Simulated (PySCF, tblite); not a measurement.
# C2H3P: metal-cation adducts, NMR shifts

What do calculations give for the metal-cation adducts, NMR shifts of C2H3P (`C#CP`)?

Programs: tblite 0.8.0 and PySCF 2.14.0, with routines of our own; each step states its level. All values are computed. Atoms count from 0.

### Step 1. The starting structure

6 atoms, charge 0, multiplicity 1; geometry from: start built from the parent or by distance geometry.

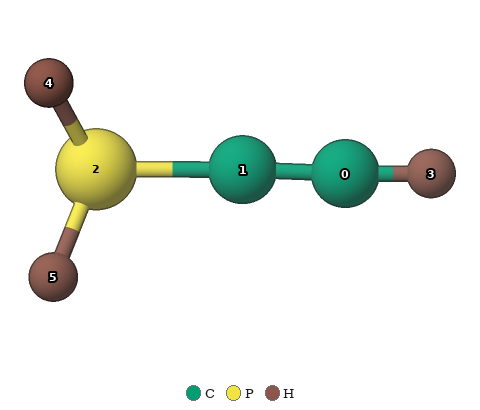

The starting geometry (carbon teal, phosphorus yellow, hydrogen brown).

### Step 2. Relaxing the molecule with GFN2-xTB

The job: settings as JSON, then the geometry in Å.

```
{"job": {"kind": "relax", "xc": "GFN2-xTB", "basis": "xTB"}, "charge": 0, "multiplicity": 1}
C      1.700100    -0.246300     0.345500
C      0.493000    -0.162500     0.057000
P     -1.239900    -0.067000    -0.295300
H      2.717000    -0.293800     0.554900
H     -1.644700     1.242300    -0.786700
H     -2.019300    -0.468700     0.854500
```

The run is started by

```console
OMP_NUM_THREADS=1 python redox_run.py task.json out
```

One launch serves the whole session: the jobs run in the order shown.

Log:

```text
step      E/eV     max force
  0    -223.09873    4.164
  1    -223.06521    8.704
  2    -223.47400    1.828
  3    -223.73206    1.666
  4    -223.91718    2.291
  5    -223.96977    1.210
  6    -224.02580    0.812
  7    -224.02960    0.359
  8    -224.03285    0.269
  9    -224.03560    0.492
 10    -224.04327    0.783
 11    -224.05091    0.721
 12    -224.05622    0.344
 13    -224.05762    0.089
 14    -224.05820    0.141
 15    -224.05909    0.186
 16    -224.05980    0.118
 17    -224.06021    0.064
 18    -224.06033    0.030
 19    -224.06034    0.019
 20    -224.06035    0.005
```

Step by step: (the energy doesn't fall at every step)

| step | energy from step 0 (eV) | largest force (eV/Å) |
| --- | --- | --- |
| 0 | 0.0000 | 4.1638 |
| 1 | 0.0335 | 8.7041 |
| 2 | -0.3753 | 1.8278 |
| 3 | -0.6333 | 1.6662 |
| 4 | -0.8185 | 2.2910 |
| 5 | -0.8710 | 1.2097 |
| 6 | -0.9271 | 0.8116 |
| 7 | -0.9309 | 0.3594 |
| 8 | -0.9341 | 0.2690 |
| 9 | -0.9369 | 0.4921 |
| 10 | -0.9445 | 0.7828 |
| 11 | -0.9522 | 0.7209 |
| 12 | -0.9575 | 0.3442 |
| 13 | -0.9589 | 0.0890 |
| 14 | -0.9595 | 0.1409 |
| 15 | -0.9604 | 0.1863 |
| 16 | -0.9611 | 0.1177 |
| 17 | -0.9615 | 0.0644 |
| 18 | -0.9616 | 0.0297 |
| 19 | -0.9616 | 0.0185 |
| 20 | -0.9616 | 0.0054 |

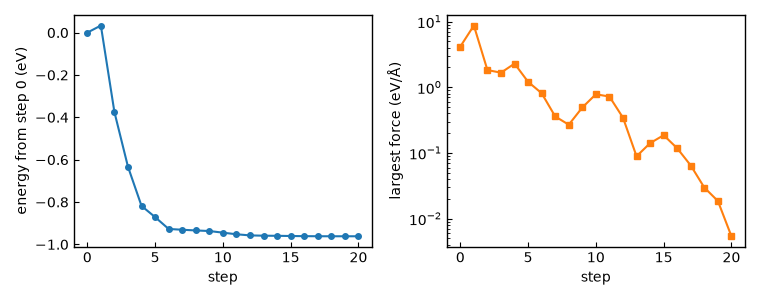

Energy and largest force along the relaxation.

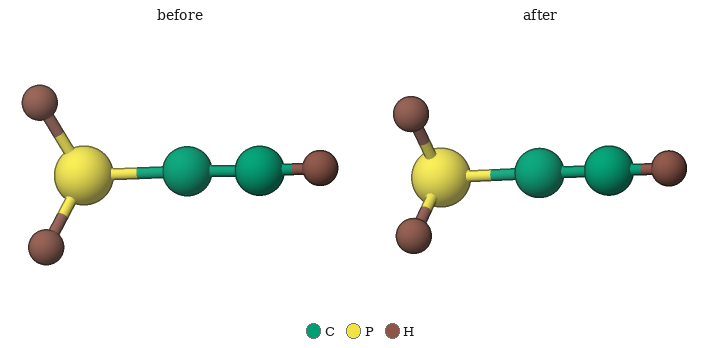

The geometry before (left) and after (right).

Close pairs (by a distance rule), those that changed most:

| bond | before (Å) | after (Å) | change (Å) |
| --- | --- | --- | --- |
| P2–H4 | 1.456 | 1.401 | -0.055 |
| P2–H5 | 1.446 | 1.401 | -0.045 |
| C0–C1 | 1.244 | 1.202 | -0.042 |
| C0–H3 | 1.039 | 1.051 | +0.011 |
| C1–P2 | 1.771 | 1.763 | -0.008 |

The final coordinates are the input of the step that follows.

### Step 3. Vibrational analysis with GFN2-xTB

The job: settings as JSON, then the geometry in Å.

```
{"job": {"kind": "ir", "xc": "GFN2-xTB", "basis": "xTB"}, "charge": 0, "multiplicity": 1}
C      1.565471    -0.218073     0.312323
C      0.395333    -0.171787     0.041066
P     -1.287629    -0.241052    -0.480453
H      2.580350    -0.223946     0.584662
H     -1.443308     1.149707    -0.548723
H     -1.803972    -0.290867     0.820986
```

Log:

```text
mode    cm-1     km/mol
  1     231.7      0.66
  2     237.9      1.08
  3     631.8     19.87
  4     651.9     14.59
  5     687.2      4.23
  6     844.5      5.33
  7     864.3     22.02
  8    1127.5     15.22
  9    2194.7     46.09
 10    2221.6     81.20
 11    2278.3    193.09
 12    3372.0      0.92
ZPE 91.774  H(298)-E 105.792  G(298)-E 24.297 kJ/mol  S 273.34 J/(mol K)
```

Which atoms move in the most intense modes:

| cm⁻¹ | km/mol | atoms |
| --- | --- | --- |
| 632 | 19.9 | H3 83 %, C0 14 % |
| 652 | 14.6 | H3 80 %, C0 14 % |
| 844 | 5.3 | H4 44 %, H5 42 % |
| 864 | 22.0 | H5 42 %, H4 39 % |
| 1128 | 15.2 | H5 48 %, H4 48 % |
| 2195 | 46.1 | C1 42 %, C0 26 %, H4 12 %, H5 12 % |
| 2222 | 81.2 | H4 37 %, H5 36 %, C1 14 % |
| 2278 | 193.1 | H5 49 %, H4 48 % |

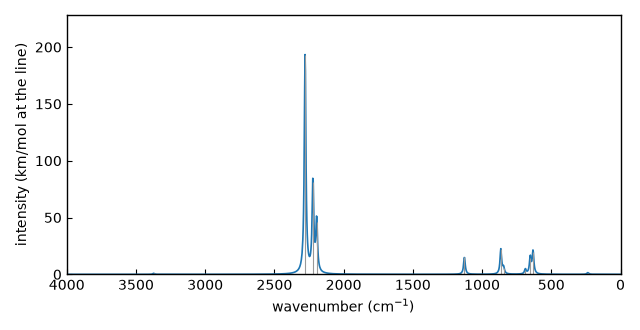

The infrared spectrum from these modes, unscaled. Lines are broadened to a width of 14 cm⁻¹ (Lorentzian).

### Step 4. Geometry optimisation at PBE0-D3(BJ)/def2-SVP

Settings changed since step 3:

```diff
@@ -1,2 +1,2 @@
-{"job": {"kind": "ir", "xc": "GFN2-xTB", "basis": "xTB"}, "charge": 0, "multiplicity": 1}
+{"job": {"xc": "PBE0", "basis": "def2-SVP", "d3": "d3bj", "grid": 1, "kind": "geom"}, "charge": 0, "multiplicity": 1}
 C      1.565471    -0.218073     0.312323
```

Log:

```text
step   0  E = -418.89009843  max force = 0.019602
step   1  E = -418.89196551  max force = 0.003237
step   2  E = -418.89205035  max force = 0.000523
step   3  E = -418.89205401  max force = 0.000172
optimisation converged
```

Run time: 3.8 s. Hardware: 1 thread of Arm Neoverse V1, shared host.

The steps of the relaxation:

| step | energy from step 0 (eV) | largest force component (eV/Å) |
| --- | --- | --- |
| 0 | 0.0000 | 1.0080 |
| 1 | -0.0508 | 0.1665 |
| 2 | -0.0531 | 0.0269 |
| 3 | -0.0532 | 0.0088 |

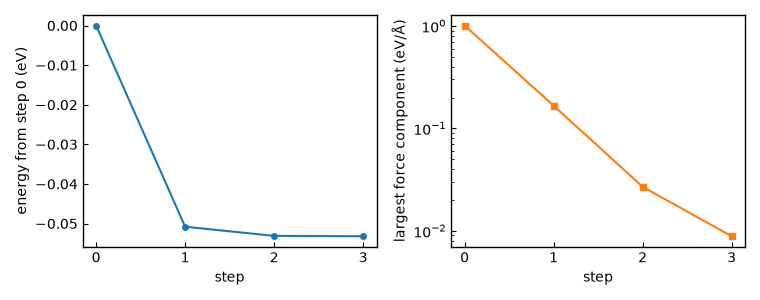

Energy and largest force along the relaxation.

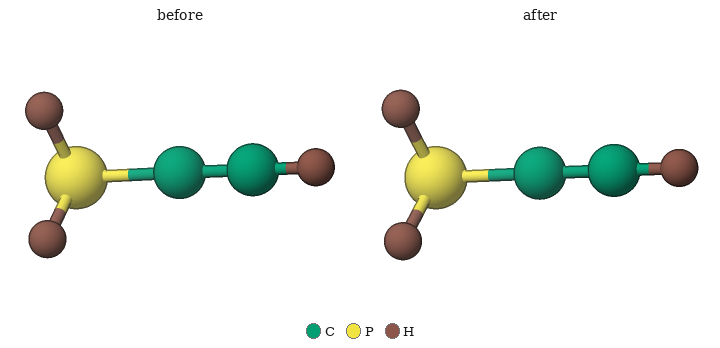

The geometry before (left) and after (right).

Distances of close pairs at the start and the end, largest changes first:

| bond | before (Å) | after (Å) | change (Å) |
| --- | --- | --- | --- |
| P2–H5 | 1.401 | 1.429 | +0.027 |
| P2–H4 | 1.401 | 1.429 | +0.027 |
| C0–H3 | 1.051 | 1.075 | +0.024 |
| C0–C1 | 1.202 | 1.215 | +0.013 |
| C1–P2 | 1.763 | 1.773 | +0.010 |

The end geometry stands in the next job.

| at the end point | value |
| --- | --- |
| point group (found at 0.08 Å tolerance) | Cs |
| rotational constants (GHz, main isotopes) | 128.9, 5.084, 5.061 |
| dipole moment (D) | 0.77 |

### Step 5. Harmonic vibrations (C2H3P): PBE0-D3(BJ)/def2-SVP

The job: settings as JSON, then the geometry in Å.

```
{"job": {"xc": "PBE0", "basis": "def2-SVP", "d3": "d3bj", "grid": 2, "kind": "hessian"}, "charge": 0, "multiplicity": 1}
C      1.592419    -0.220917     0.326212
C      0.408529    -0.169206     0.057046
P     -1.282690    -0.229050    -0.472172
H      2.637280    -0.254210     0.576800
H     -1.481922     1.181086    -0.584151
H     -1.870789    -0.302899     0.827570
```

Log:

```text
coarse grid: 5656 points
cycle   1  E = -418.8200141378  dE =  1.727e-01  |g| = 2.759e-01  |ddm| = 2.564e+00
cycle   2  E = -418.8217554834  dE = -1.741e-03  |g| = 2.545e-01  |ddm| = 6.057e-01
cycle   3  E = -418.8413870536  dE = -1.963e-02  |g| = 2.565e-02  |ddm| = 3.005e-01
cycle   4  E = -418.8416133697  dE = -2.263e-04  |g| = 5.670e-03  |ddm| = 4.682e-02
cycle   5  E = -418.8416246248  dE = -1.126e-05  |g| = 1.139e-03  |ddm| = 1.324e-02
cycle   6  E = -418.8416247922  dE = -1.674e-07  |g| = 8.910e-04  |ddm| = 2.010e-03
final grid: 50464 points
cycle   7  E = -418.8920495805  dE = -6.825e-06  |g| = 4.161e-03  |ddm| = 1.974e-02
cycle   8  E = -418.8920418463  dE =  7.734e-06  |g| = 6.713e-03  |ddm| = 1.133e-02
cycle   9  E = -418.8920541117  dE = -1.227e-05  |g| = 1.733e-03  |ddm| = 7.077e-03
cycle  10  E = -418.8920548978  dE = -7.861e-07  |g| = 6.742e-05  |ddm| = 1.462e-03
cycle  11  E = -418.8920548993  dE = -1.500e-09  |g| = 2.038e-05  |ddm| = 1.342e-04
cycle  12  E = -418.8920548994  dE = -1.504e-10  |g| = 4.879e-06  |ddm| = 3.864e-05
cycle  13  E = -418.8920548994  dE = -6.935e-12  |g| = 7.435e-07  |ddm| = 8.878e-06
converged SCF energy = -418.8920548994

mode    cm-1
  1     275.3
  2     305.5
  3     663.2
  4     684.0
  5     748.4
  6     843.4
  7     883.5
  8    1091.2
  9    2173.2
 10    2397.6
 11    2410.2
 12    3481.7
ZPE 95.445  H(298)-E 108.926  G(298)-E 28.465 kJ/mol  S 269.87 J/(mol K)
```

It took 19 s on 1 thread of Arm Neoverse V1, shared host; peak memory 0.84 GiB.

Zero-point energy 95.44 kJ/mol (xTB gave 91.77).

### Step 6. Single point (C2H3P): wB97X-D3(BJ)/def2-TZVP

Geometry: PBE0-D3(BJ)/def2-SVP.

The job: settings as JSON, then the geometry in Å.

```
{"job": {"kind": "sp", "xc": "wB97X", "basis": "def2-TZVP", "d3": "d3bj", "grid": 2}, "charge": 0, "multiplicity": 1}
C      1.592419    -0.220917     0.326212
C      0.408529    -0.169206     0.057046
P     -1.282690    -0.229050    -0.472172
H      2.637280    -0.254210     0.576800
H     -1.481922     1.181086    -0.584151
H     -1.870789    -0.302899     0.827570
```

Log:

```text
coarse grid: 5656 points
cycle   1  E = -419.3574143642  dE =  1.781e-01  |g| = 2.684e-01  |ddm| = 2.097e+00
cycle   2  E = -419.3748120169  dE = -1.740e-02  |g| = 1.361e-01  |ddm| = 4.115e-01
cycle   3  E = -419.3792259954  dE = -4.414e-03  |g| = 3.372e-02  |ddm| = 1.745e-01
cycle   4  E = -419.3795406838  dE = -3.147e-04  |g| = 1.907e-02  |ddm| = 5.621e-02
cycle   5  E = -419.3796294784  dE = -8.879e-05  |g| = 6.079e-03  |ddm| = 2.024e-02
cycle   6  E = -419.3796415441  dE = -1.207e-05  |g| = 8.658e-04  |ddm| = 1.129e-02
cycle   7  E = -419.3796420865  dE = -5.424e-07  |g| = 1.943e-04  |ddm| = 5.122e-03
final grid: 50464 points
cycle   8  E = -419.3760924887  dE = -1.439e-05  |g| = 1.368e-03  |ddm| = 5.238e-02
cycle   9  E = -419.3760928328  dE = -3.442e-07  |g| = 8.503e-04  |ddm| = 3.953e-03
cycle  10  E = -419.3760929749  dE = -1.421e-07  |g| = 2.647e-04  |ddm| = 1.030e-03
cycle  11  E = -419.3760929885  dE = -1.359e-08  |g| = 1.522e-04  |ddm| = 2.942e-04
cycle  12  E = -419.3760929940  dE = -5.554e-09  |g| = 1.650e-05  |ddm| = 1.238e-04
converged SCF energy = -419.3760929940
```

It took 2 s on 1 thread of Arm Neoverse V1, shared host.

### Step 7. Relaxing the molecule with GFN2-xTB

This step treats C₂H₃AlP+, `C#CP.[Al+]`.

The job: settings as JSON, then the geometry in Å.

```
{"job": {"kind": "relax", "xc": "GFN2-xTB", "basis": "xTB"}, "charge": 1, "multiplicity": 1}
C      1.608700    -0.227000     0.320900
C      0.397800    -0.160600     0.034000
P     -1.265200    -0.236700    -0.469000
H      2.634800    -0.239600     0.556200
H     -1.485100     1.177200    -0.572800
H     -1.881800    -0.304600     0.818800
Al     2.007500    -1.346500    -1.327100
```

Log:

```text
step      E/eV     max force
  0    -239.34971    1.977
  1    -239.42217    3.452
  2    -239.58621    1.187
  3    -239.68083    0.929
  4    -239.73677    1.095
  5    -239.81533    1.322
  6    -239.86375    0.959
  7    -239.90157    0.655
  8    -239.92080    0.693
  9    -239.93455    0.368
 10    -239.93699    0.157
 11    -239.93858    0.101
 12    -239.93945    0.116
 13    -239.94066    0.119
 14    -239.94213    0.118
 15    -239.94392    0.152
 16    -239.94564    0.148
 17    -239.94754    0.159
 18    -239.95056    0.226
 19    -239.95751    0.447
 20    -239.97406    0.981
 21    -239.99580    1.260
 22    -240.01862    1.569
 23    -240.03632    1.536
 24    -240.05926    0.653
 25    -240.08352    0.709
 26    -240.10703    0.483
 27    -240.12020    0.986
 28    -240.15568    0.708
 29    -240.18309    0.657
 30    -240.22044    0.647
 31    -240.23299    0.416
 32    -240.24772    0.559
 33    -240.25171    0.282
 34    -240.25751    0.225
 35    -240.26425    0.231
 36    -240.26783    0.311
 37    -240.27089    0.233
 38    -240.27268    0.139
 39    -240.27477    0.162
 40    -240.27789    0.212
 41    -240.28132    0.177
 42    -240.28329    0.111
 43    -240.28395    0.086
 44    -240.28433    0.069
 45    -240.28473    0.081
 46    -240.28512    0.055
 47    -240.28536    0.045
 48    -240.28544    0.015
 49    -240.28546    0.012
 50    -240.28547    0.013
 51    -240.28550    0.017
 52    -240.28554    0.032
 53    -240.28560    0.047
 54    -240.28567    0.045
 55    -240.28572    0.025
 56    -240.28573    0.005
```

Step by step: (not every step is listed)

| step | energy from step 0 (eV) | largest force (eV/Å) |
| --- | --- | --- |
| 0 | 0.0000 | 1.9773 |
| 1 | -0.0725 | 3.4521 |
| 2 | -0.2365 | 1.1870 |
| 3 | -0.3311 | 0.9291 |
| 4 | -0.3871 | 1.0953 |
| 5 | -0.4656 | 1.3225 |
| 6 | -0.5140 | 0.9586 |
| 7 | -0.5519 | 0.6549 |
| 8 | -0.5711 | 0.6925 |
| 12 | -0.5897 | 0.1161 |
| 16 | -0.5959 | 0.1485 |
| 20 | -0.6244 | 0.9806 |
| 24 | -0.7096 | 0.6533 |
| 28 | -0.8060 | 0.7082 |
| 32 | -0.8980 | 0.5588 |
| 36 | -0.9181 | 0.3107 |
| 40 | -0.9282 | 0.2117 |
| 44 | -0.9346 | 0.0690 |
| 48 | -0.9357 | 0.0153 |
| 51 | -0.9358 | 0.0168 |
| 52 | -0.9358 | 0.0321 |
| 53 | -0.9359 | 0.0466 |
| 54 | -0.9360 | 0.0455 |
| 55 | -0.9360 | 0.0249 |
| 56 | -0.9360 | 0.0055 |

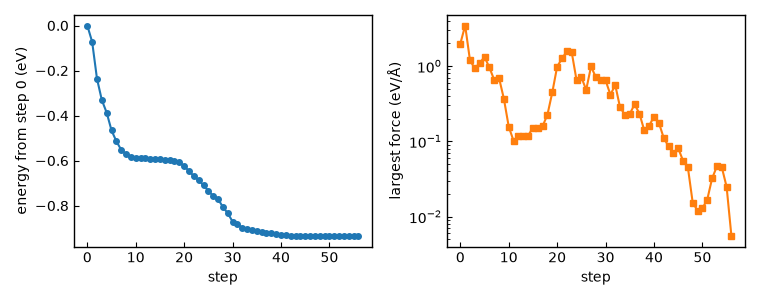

Energy and force, step by step.

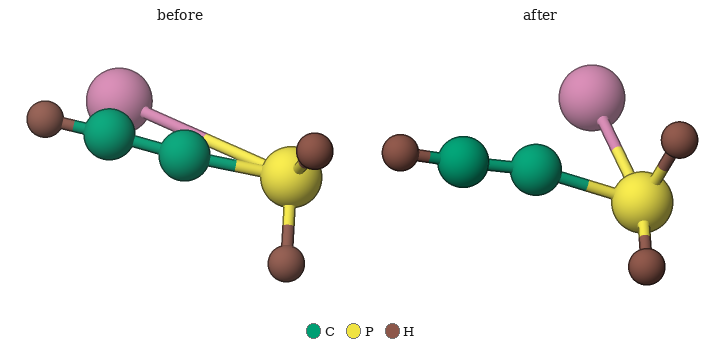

The geometry before (left) and after (right).

Distances of close pairs at the start and the end, largest changes first:

| bond | before (Å) | after (Å) | change (Å) |
| --- | --- | --- | --- |
| C0–Al6 | 2.032 | 3.220 | +1.188 |
| P2–Al6 | 3.561 | 2.437 | -1.124 |
| C1–P2 | 1.739 | 1.806 | +0.067 |
| C0–C1 | 1.246 | 1.212 | -0.034 |
| P2–H4 | 1.435 | 1.406 | -0.029 |
| P2–H5 | 1.429 | 1.413 | -0.017 |
| C0–H3 | 1.053 | 1.057 | +0.004 |

The end geometry stands in the next job.

(Part 1 of 4 ends here.)
